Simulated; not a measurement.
# Converging the field response of a CaTiO3 (001), CaO faces film, part 3 of 3

Aim: a convergence study of the equivalent conductor thickness of a CaTiO3 (001), CaO faces film, with the cost of each setting.

Plane-wave DFT, PBE, built-in PAW (the session's first sound run).

So far, equivalent conductor thickness p/(ε₀AE) (Å): step 2 (single point, setting first choice, PBE) 9.14; step 16 (run, box 25.7 Å (run 5), PBE) 9.19; step 17 (single point, box 25.7 Å (run 7), PBE) 9.12; step 18 (single point, box 25.7 Å (run 8), PBE) 9.14; step 19 (LDA) 9.09.

**20. Run, box 25.7 Å (run 6)**

This step: plane-wave DFT, PBE, norm-conserving.

Input file input.yaml:

```yaml
crystal:
  lattice:
    - [3.83, 0.0, 0.0]
    - [0.0, 3.83, 0.0]
    - [0.0, 0.0, 25.66]
  atoms:
    - { symbol: Ca, position: [0.0, 0.0, 0.3507404521] }
    - { symbol: O, position: [0.5, 0.5, 0.3507404521] }
    - { symbol: Ti, position: [0.5, 0.5, 0.425370226] }
    - { symbol: O, position: [0.0, 0.5, 0.425370226] }
    - { symbol: O, position: [0.5, 0.0, 0.425370226] }
    - { symbol: Ca, position: [0.0, 0.0, 0.5] }
    - { symbol: O, position: [0.5, 0.5, 0.5] }
    - { symbol: Ti, position: [0.5, 0.5, 0.574629774] }
    - { symbol: O, position: [0.0, 0.5, 0.574629774] }
    - { symbol: O, position: [0.5, 0.0, 0.574629774] }
    - { symbol: Ca, position: [0.0, 0.0, 0.6492595479] }
    - { symbol: O, position: [0.5, 0.5, 0.6492595479] }
kpoints:
  mp_grid: { grid: [8, 8, 1] }
hamiltonian:
  xc: pbe
  pseudopotentials: { kind: nc }
scf:
  occupations: { method: fixed }
  convergence: { dr2_threshold: 1.0e-10 }
efield:
  axis: 3
  dipole_correction: true
  ramp_position: 0.97
  ramp_width: 0.06
  amplitude: 0.1
output:
  write_potential: true
  write_density: true
  volumetric_format: npy
```

Command:

```
$ dft run input.yaml --threads 4 --pin off --max-ram 6144MiB --backend cpu --events-out ev --progress --plain --runs-dir out
```

Numbers of over 12 decimals in the logs are rounded to 6 here.

The log of the run:

```text
[...]
Crystal: 12 atoms, lattice volume = 376.404 Å³
Basis set: ecut = 1240 eV, 37231 PW (Γ)
Bands: 60, of which v1, the nominal top of the filled ones, is band 48 counted from 1 (47 counted from 0)
Symmetry: 8 space group operations
k-points: 15 of 64
[...]
k-point 0: bands = [... 44 lower, 1.0628, 1.0628, 1.2801, 1.2801, 3.3648, 3.7709, 3.7882, 3.9084, ... 8 higher]
  k-point 1: bands = [... 44 lower, 0.7937, 0.9006, 1.0828, 1.1939, 3.4934, 3.8813, 4.1498, 4.2448, ... 8 higher]
  k-point 2: bands = [... 44 lower, 0.6538, 1.0694, 1.0849, 1.1474, 3.8842, 4.2517, 4.4732, 4.8971, ... 8 higher]
  k-point 14: bands = [... 44 lower, 1.4592, 1.4592, 1.6141, 1.6909, 5.8910, 5.8910, 6.0187, 6.0187, ... 8 higher]
[key lines of the parts left out:]
SCF converged after 16 iterations
Free energy (F): -9663.805805 eV
Fermi energy:    1.690892 eV
Dipole field:    D = 0.035576 V/Å  (p = 0.074002 e·Å, saw-weighted, corrected)
```

Run time: 63 s. Hardware: 4 threads of Intel Xeon Platinum 8488C (Sapphire Rapids), shared host; peak memory 3.4 GiB; 4.1 min of CPU time.

The dipole corresponds to a conductor 9.129 Å thick, -0.13 % from the first choice, at 5.8 times its CPU time.

**21. Run, box 25.7 Å (run 7)**

This step: plane-wave DFT, PBE, JTH PAW.

Edit input.yaml of step 20 so:

```diff
@@ -22,3 +22,3 @@
   xc: pbe
-  pseudopotentials: { kind: nc }
+  pseudopotentials: { kind: paw, source: jth }
 scf:
```

The log of the run:

```text
[...]
k-point 0: bands = [... 44 lower, 1.0802, 1.0802, 1.2968, 1.2968, 3.3744, 3.7801, 3.7877, 3.9076, ... 8 higher]
  k-point 1: bands = [... 44 lower, 0.8064, 0.9181, 1.0945, 1.2102, 3.5029, 3.8900, 4.1503, 4.2449, ... 8 higher]
  k-point 2: bands = [... 44 lower, 0.6715, 1.0856, 1.0943, 1.1583, 3.8937, 4.2602, 4.4745, 4.8988, ... 8 higher]
  k-point 14: bands = [... 44 lower, 1.4678, 1.4678, 1.6235, 1.7000, 5.8979, 5.8979, 6.0257, 6.0257, ... 8 higher]
[key lines of the parts left out:]
SCF converged after 16 iterations
Free energy (F): -14437.867749 eV
Fermi energy:    1.699972 eV
Dipole field:    D = 0.035634 V/Å  (p = 0.074123 e·Å, saw-weighted, corrected)
```

It took 60 s on 4 threads; peak memory 4.2 GiB.

The dipole corresponds to a conductor 9.144 Å thick, +0.03 % from the first choice, at 5.6 times its CPU time.

**22. Side by side**

Times are for 4 threads of Intel Xeon Platinum 8488C (Sapphire Rapids), shared host. The series side by side:

| no. | setting | equivalent conductor thickness p/(ε₀AE) (Å) | time | memory (GiB) |
| --- | --- | --- | --- | --- |
| 1 | first choice | 9.141 | 12 s | 1.0 |
| 2 | cutoff 250 eV | 9.157 | 4.9 s | 0.64 |
| 3 | cutoff 330 eV | 9.153 | 6.8 s | 0.80 |
| 4 | cutoff 600 eV | 9.143 | 18 s | 1.5 |
| 5 | mesh 1x1 | 11.31 | 1.8 s | 0.47 |
| 6 | mesh 2x2 | 9.438 | 1.9 s | 0.69 |
| 7 | mesh 4x4 | 9.142 | 4.6 s | 0.78 |
| 8 | mesh 16x16 | 9.141 | 35 s | 1.4 |
| 9 | vacuum 10 Å | 9.099 | 6.9 s | 0.79 |
| 10 | vacuum 14 Å | 9.140 | 8.6 s | 0.90 |
| 11 | vacuum 26 Å | 9.141 | 14 s | 1.2 |
| 12 | field 0.005 V/Å | 9.138 | 10 s | 1.0 |
| 13 | field 0.03 V/Å | 9.138 | 10 s | 1.0 |
| 14 | field 0.3 V/Å | 9.170 | 11 s | 1.0 |
| 15 | SCF threshold 1e-04 eV | 9.190 | 9.4 s | 0.99 |
| 16 | SCF threshold 1e-06 eV | 9.120 | 9.6 s | 1.0 |
| 17 | SCF threshold 1e-08 eV | 9.140 | 9.9 s | 1.0 |
| 18 | LDA, built-in PAW (420 eV) | 9.091 | 11 s | 1.00 |
| 19 | PBE, norm-conserving (1240 eV) | 9.129 | 63 s | 3.4 |
| 20 | PBE, JTH PAW (1380 eV) | 9.144 | 60 s | 4.2 |

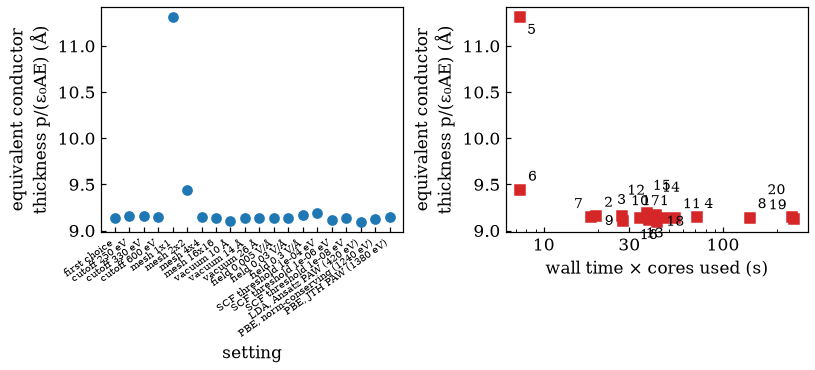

The series as plots; the last panel sets the first result against cost, with the runs numbered as in the table.

**23. Outcome**

* equivalent conductor thickness, first choice: 9.141 Å
* equivalent conductor thickness, cutoff 600 eV: 9.143 Å
* equivalent conductor thickness, mesh 1x1: 11.31 Å
* equivalent conductor thickness, mesh 2x2: 9.438 Å
* equivalent conductor thickness, vacuum 26 Å: 9.141 Å
* equivalent conductor thickness, LDA, built-in PAW (420 eV): 9.091 Å

**Reading.** The first choice gives 9.14 Å. Numerical settings off by more than 1 % against it: mesh 1x1 (+23.7 %) and mesh 2x2 (+3.3 %). The cheapest single change that stays within 0.5 % is mesh 4x4, at 39 % of the CPU time. Functionals and files move it by -0.5 % (LDA, built-in PAW (420 eV)), -0.1 % (PBE, norm-conserving (1240 eV)) and under 0.1 % (PBE, JTH PAW (1380 eV)). The film is symmetric and its atoms are held, so the dipole is the electronic response to the field alone. Times of a few seconds on a shared host rank the settings only roughly. In 2 runs of the series (cutoff 250 eV and vacuum 10 Å) the program warns that electrons reach the sawtooth's ramp, which makes dipole and work function less sure.

[Logs are printed without paths, hosts, clocks, repeated set-up lines and the standing remarks that a program may print on its own settings, such as how far it seeks lower states.]

[Hosts, paths, dates, database ids (printed as entryN), source tags and the programs' standing remarks are cut or masked in the printed files.]

[Maps of the electrostatic potential energy from the program leave out the sawtooth potential of an applied field or a dipole correction, so their vacuum need not be flat; planar profiles and work functions include it.]
